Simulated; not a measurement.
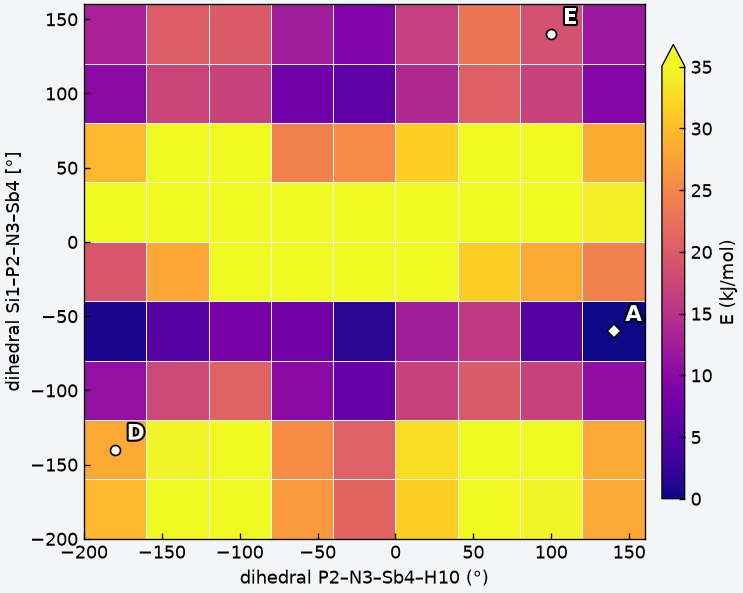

H7NPSbSi, SMILES [SiH3]P[NH][SbH2]. 
- The first coordinate is: dihedral P2–N3–Sb4–H10; the second: dihedral Si1–P2–N3–Sb4.
- Nothing is relaxed (all other coordinates rigid).
- Grid: 9 × 9 points.
- Points are written as (first, second).
- Energies are in kJ/mol, from the lowest grid point.
- Energies and slopes of some neighbouring points disagree (a jump in structure or state, or too coarse a mesh).
- Theory: RKS B3LYP-D4/def2-SVP.

The picture shows one coloured cell a grid point, one colour for all values above the top of the scale, lettered points.

Q: Rank the lettered points by energy, lowest first.

A: A (0.0 kJ/mol), E (18.7 kJ/mol), D (28.3 kJ/mol).

The run behind this (11 atoms in its input) took 10 min (wall time) on one thread of Intel Xeon Platinum 8488C (Sapphire Rapids). The host was shared with other jobs. The program was a development build.
